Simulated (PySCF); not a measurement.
# C5H8O3: NMR shielding calculation

C5H8O3, computed with GIAO wB97X/aug-cc-pVDZ NMR shielding, non-relativistic, gas phase (PySCF 2.14.0).

The geometry comes from this level: GFN2-xTB. It belongs to a series of runs on one base structure; here: wB97X/aug-cc-pVDZ; grid level 4; aux def2-universal-jkfit. Figures and captions count atoms from 1; the log counts them from 0 in places.

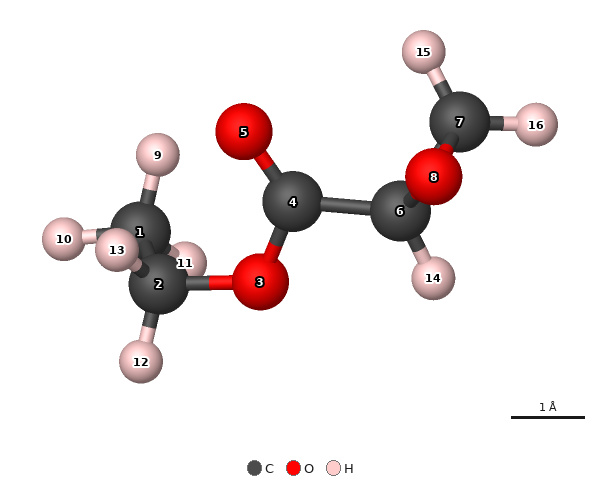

Fig. 1: The structure as given in the input (ball-and-stick view, seen at a tilt; atoms are numbered from 1 in the order of the input).

Input:
```
{"job": {"kind": "nmr", "xc": "wB97X", "basis": "aug-cc-pVDZ", "pop": true, "scf": {"aux": "def2-universal-jkfit"}, "grid": 4}, "charge": 0, "multiplicity": 1}
C     -2.474365     0.039124    -0.291569
C     -1.652239    -0.998194     0.458516
O     -0.276234    -0.960400     0.062225
C      0.496647    -0.046376     0.648755
O      0.129697     0.739419     1.479289
C      1.897230    -0.135951     0.104978
C      2.754514     1.058914     0.142630
O      2.942882    -0.000363     1.021214
H     -2.136417     1.039113    -0.031567
H     -3.521007    -0.059799    -0.018771
H     -2.372401    -0.102013    -1.364817
H     -1.983091    -2.011707     0.225091
H     -1.713243    -0.822629     1.536972
H      2.037326    -0.881864    -0.672126
H      2.352957     1.965889     0.579843
H      3.510146     1.185780    -0.624591
```

The first line tells a small driver script what to run in PySCF; the rest is the geometry in Å.

Machine: 1 CPU thread, shared host.

Run as:
```bash
OMP_NUM_THREADS=1 python <driver script> task.json out
```

The program's output:
```
final grid: 353488 points
cycle   1  E = -420.7028976555  dE =  1.828e+00  |g| = 1.067e+00  |ddm| = 1.047e+01
cycle   2  E = -420.5921873557  dE =  1.107e-01  |g| = 1.394e+00  |ddm| = 3.869e+00
cycle   3  E = -420.9315875917  dE = -3.394e-01  |g| = 1.315e-01  |ddm| = 2.297e+00
cycle   4  E = -420.9339493768  dE = -2.362e-03  |g| = 7.650e-02  |ddm| = 2.899e-01
cycle   5  E = -420.9350117270  dE = -1.062e-03  |g| = 1.261e-02  |ddm| = 1.267e-01
cycle   6  E = -420.9350523219  dE = -4.059e-05  |g| = 4.883e-03  |ddm| = 4.243e-02
cycle   7  E = -420.9350584945  dE = -6.173e-06  |g| = 1.469e-03  |ddm| = 1.424e-02
cycle   8  E = -420.9350592928  dE = -7.983e-07  |g| = 7.521e-04  |ddm| = 5.578e-03
cycle   9  E = -420.9350594676  dE = -1.748e-07  |g| = 1.780e-04  |ddm| = 2.345e-03
cycle  10  E = -420.9350594835  dE = -1.584e-08  |g| = 6.283e-05  |ddm| = 7.677e-04
cycle  11  E = -420.9350594851  dE = -1.603e-09  |g| = 1.891e-05  |ddm| = 2.710e-04
cycle  12  E = -420.9350594852  dE = -1.592e-10  |g| = 6.347e-06  |ddm| = 8.730e-05
converged SCF energy = -420.9350594852

GIAO shielding tensors (ppm)
atom      isotropic    diamagn.    paramagn.     s11        s22        s33       span
  0 C      184.365     196.213     -11.849    166.589    187.517    198.988     32.399
  1 C      139.201     191.269     -52.068    100.882    135.043    181.679     80.797
  2 O      142.866     368.099    -225.233    -14.843    202.011    241.430    256.274
  3 C       27.298     229.390    -202.092    -64.603     58.378     88.118    152.720
  4 O      -22.012     410.184    -432.196   -268.107   -155.741    357.813    625.921
  5 C      155.309     208.949     -53.640    111.821    150.435    203.670     91.850
  6 C      157.531     224.562     -67.031    115.758    165.408    191.428     75.670
  7 O      316.972     381.684     -64.712    156.766    377.578    416.571    259.805
  8 H       30.216      24.391       5.825     25.539     30.658     34.452      8.913
  9 H       30.934      29.189       1.745     27.062     27.717     38.023     10.962
 10 H       30.790      24.670       6.119     27.218     28.856     36.295      9.077
 11 H       27.904      29.642      -1.737     22.803     27.969     32.941     10.138
 12 H       26.817      24.400       2.417     22.921     27.014     30.515      7.594
 13 H       28.791      30.723      -1.932     22.336     28.688     35.349     13.013
 14 H       28.914      32.829      -3.914     23.596     27.540     35.608     12.012
 15 H       29.249      33.122      -3.873     24.172     25.936     37.639     13.467
```

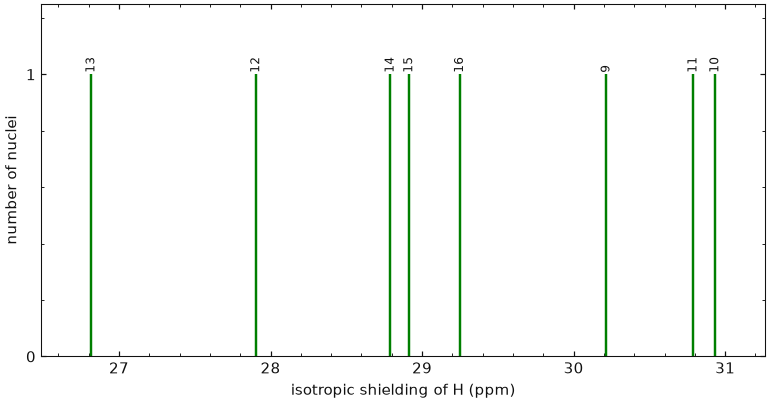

Fig. 2: Isotropic shieldings of the hydrogen nuclei in this fixed geometry, labelled by atom number; shielding grows to the right, so chemical shift grows to the left. The least shielded is H13 (26.8 ppm), the most shielded H10 (30.9 ppm).

Key numbers:

- outcome: converged
- total energy: −420.935059 hartree
- HOMO: −10.40 eV
- LUMO: 1.11 eV
- dipole moment: 2.88 D
- isotropic shielding, C: 27.3 to 184.4 ppm
- isotropic shielding, O: −22.0 to 317.0 ppm
- isotropic shielding, H: 26.8 to 30.9 ppm
- wall time: 1.8 min
- peak memory: 1.2 GiB

Settings chosen away from the usual ones: wB97X/aug-cc-pVDZ; grid level 4; aux def2-universal-jkfit.

Hardware used: one thread of Arm Neoverse V2. The machine was shared with other jobs.
